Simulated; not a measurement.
SiH4SClF: several calculations on one system

**1. Relaxation**

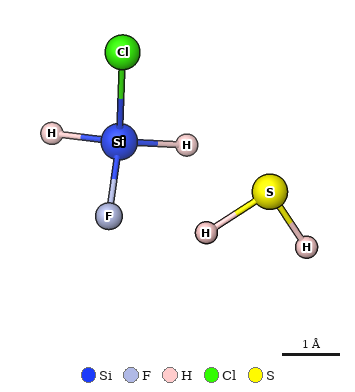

SiH4SClF, before the relaxation. The picture is a ball-and-stick view, seen from a free direction.

The run was meant to prepare an end point of a later path (reaction) calculation, from a guessed geometry; whether the relaxed structure still is that end point isn't judged here.

Theory: RHF/6-31G* in the program.

The input:
```yaml
crystal:
  periodic: [false, false, false]
  atoms:
    - { symbol: Si, position_ang: [-0.16967, -0.203165, -0.129792] }
    - { symbol: F, position_ang: [-0.273931, -0.137991, 1.456158] }
    - { symbol: H, position_ang: [1.210215, -0.071832, -0.57294] }
    - { symbol: Cl, position_ang: [-1.340885, 1.275494, -0.921349] }
    - { symbol: H, position_ang: [-0.750937, -1.482304, -0.540122] }
    - { symbol: S, position_ang: [1.326097, 2.474186, 1.283648] }
    - { symbol: H, position_ang: [2.493276, 2.124156, 1.807895] }
    - { symbol: H, position_ang: [0.592735, 1.689056, 2.123103] }
basis:
  gaussian: { orbitals: "6-31G*" }
hamiltonian:
  xc: hf
relax:
  f_tol: 0.03
  max_steps: 50
```

Run as
```bash
dft run input.yaml --threads 1 --pin off --max-ram 2048MiB --backend cpu --events-out ev --progress --plain --runs-dir out
```

### Where does the relaxation end?

S6 moves most after the best rigid fit: 0.94 Å. Largest moves by element: S 0.94 Å, H 0.79 Å, Cl 0.66 Å, Si 0.43 Å, F 0.32 Å. Near-neighbour distances that change, for instance: S6–H8 1.363 → 1.325 Å, Si1–H3 1.455 → 1.460 Å. Bond angles that change, for instance: F2–Si1–H3 111.2° → 109.0°, H3–Si1–Cl4 111.1° → 109.0°. Over 16 accepted moves (20 points after the start) the energy falls by 0.232 eV. Largest force component: 0.88 eV/Å at the start, 0.023 eV/Å at the end. The line search rejected the trial steps at points 4, 8, 17, 19 of the run, counted from 0. The forces were under the threshold at step 15 (counted from 0), but the run went on from there.

Final geometry:

```xyz
8

Si   -0.3867   -0.4538   -0.3997
F    -0.2161   -0.0994    1.1389
H     0.8960   -0.2774   -1.0737
Cl   -1.7464    0.8461   -1.2050
H    -0.9192   -1.8100   -0.5096
S     1.8276    3.0004    1.8734
H     2.7666    2.3268    2.5244
H     0.8652    2.1349    2.1579
```

The end point in the same view:

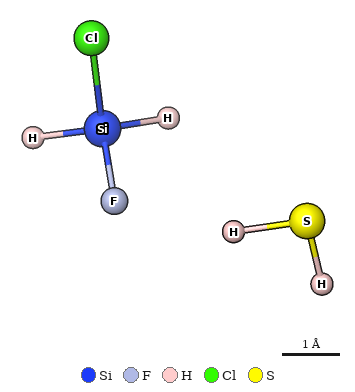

Limits of the set-up: Hartree-Fock leaves out electron correlation.

**2. Relaxation**

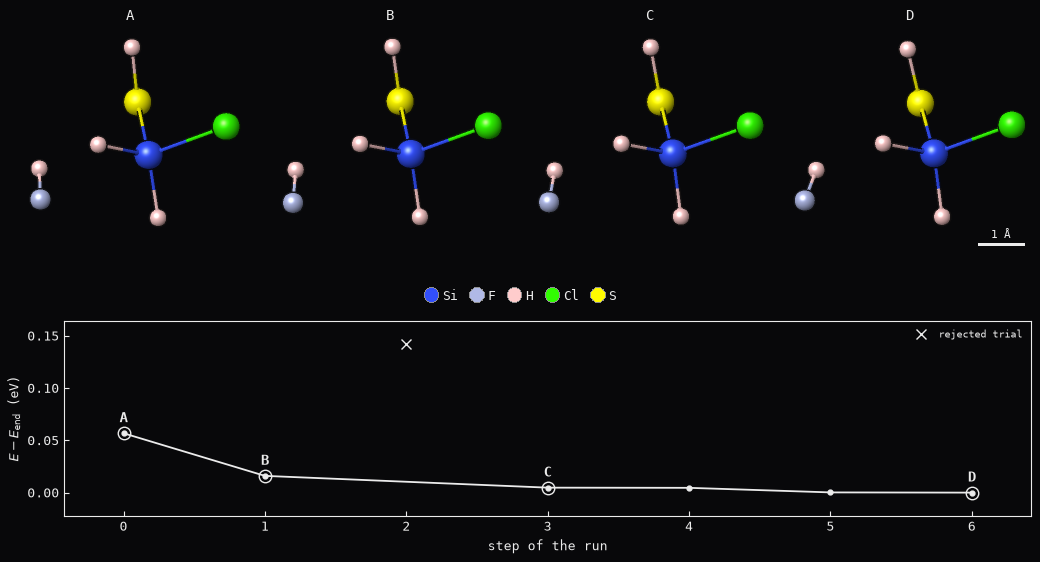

Frames of a relaxation of SiH4SClF, marked on the history of the run. Style: ball-and-stick. Shown at a tilt.

The run was meant to prepare an end point of a later path (reaction) calculation, from a guessed geometry; whether the relaxed structure still is that end point isn't judged here.

These are results of RHF/6-31G*, not measurements.

Input
```yaml
crystal:
  periodic: [false, false, false]
  atoms:
    - { symbol: Si, position_ang: [0.020937, 0.599235, -0.162536] }
    - { symbol: F, position_ang: [0.389541, -0.724713, 2.275366] }
    - { symbol: H, position_ang: [1.069847, -0.402862, -0.312428] }
    - { symbol: Cl, position_ang: [-0.256284, 1.397092, -2.053929] }
    - { symbol: H, position_ang: [-1.268019, 0.104649, 0.302814] }
    - { symbol: S, position_ang: [0.613566, 2.163668, 1.199273] }
    - { symbol: H, position_ang: [1.744743, 2.514936, 0.599443] }
    - { symbol: H, position_ang: [0.772569, 0.015596, 2.658596] }
basis:
  gaussian: { orbitals: "6-31G*" }
hamiltonian:
  xc: hf
relax:
  f_tol: 0.03
  max_steps: 50
```

Launched with:
```bash
dft run input.yaml --threads 1 --pin off --max-ram 2048MiB --backend cpu --events-out ev --progress --plain --runs-dir out
```

Q: What happens along the run?

A: Over 5 accepted moves (6 points after the start) the energy falls by 0.057 eV. The largest force component goes from 0.25 to 0.021 eV/Å. The line search rejected the trial step at point 2 of the run, counted from 0. The largest move after the best rigid fit is that of F2, 0.38 Å. Largest moves by element: F 0.38 Å, Si 0.14 Å, H 0.14 Å, Cl 0.14 Å, S 0.08 Å. Among the contacts that change: Si1–S6 2.157 → 2.148 Å, Si1–Cl4 2.071 → 2.064 Å. Cost: 16 s on 1 thread of Arm Neoverse V1, on a shared host, peak memory 0.15 GiB. From step 0 to 1: F2 moves most (0.19 Å), energy −0.041 eV. From step 1 to 3: F2 moves most (0.09 Å), energy −0.011 eV. From step 3 to 6: F2 moves most (0.12 Å), energy −0.005 eV.

Limits of the set-up: the start holds two separate molecules, 2.6 Å apart at their closest, whose relative position is a soft coordinate and is computed without a dispersion correction; Hartree-Fock leaves out electron correlation.

**3. Path**

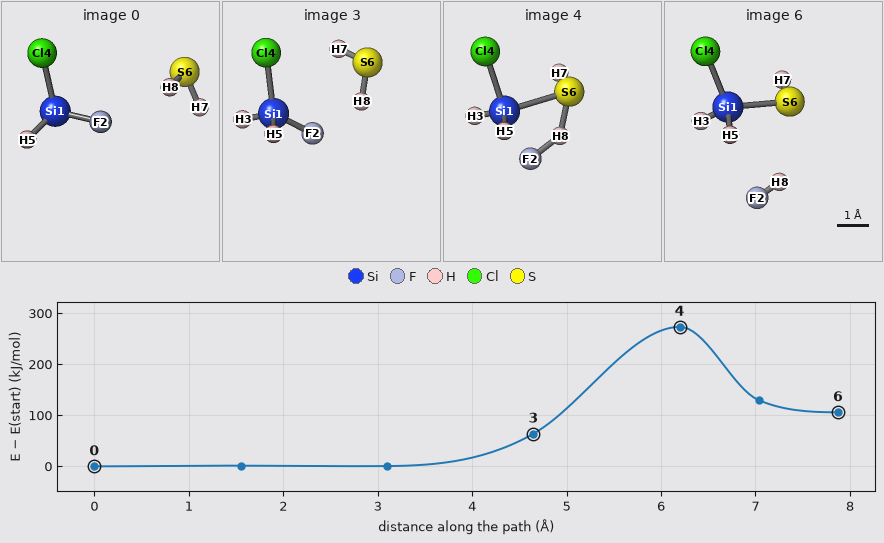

A search for the minimum-energy path of SiH$_{4}$SClF, made up at the start of SiH₂ClF and H2S by the nudged elastic band. Images are numbered from 0 (start) to 6 (end). A ball-and-stick model, seen at a tilt.

The calculation used RHF/6-31G* in the program. Settings: 5 movable images; climbing image; force threshold 0.05 eV/Å; iteration limit 60; starting path through a guess of the saddle point.

### Read off the barrier and say what moves.

Breaking: S6–H8 (1.33 → 1.51 at the top → 2.71 Å), Si1–F2 (1.59 → 1.90 at the top → 3.31 Å). Forming: F2–H8 (2.68 → 1.26 at the top → 0.91 Å), Si1–S6 (4.69 → 2.31 at the top → 2.15 Å). The energy climbs by 273.5 kJ/mol to image 4 and then falls by 167.5 kJ/mol, so the end point sits at +106.0 kJ/mol. The band converged in 23 iterations. The largest component of the band force went from 10 to 0.037 eV/Å. The climbing image converged on the top of the path. Its vibrational analysis gives one imaginary mode (1536i cm⁻¹), as a transition state must have.

Limits of the set-up: the start holds two separate molecules, 2.7 Å apart at their closest, whose relative position is a soft coordinate and is computed without a dispersion correction; Hartree-Fock leaves out electron correlation.
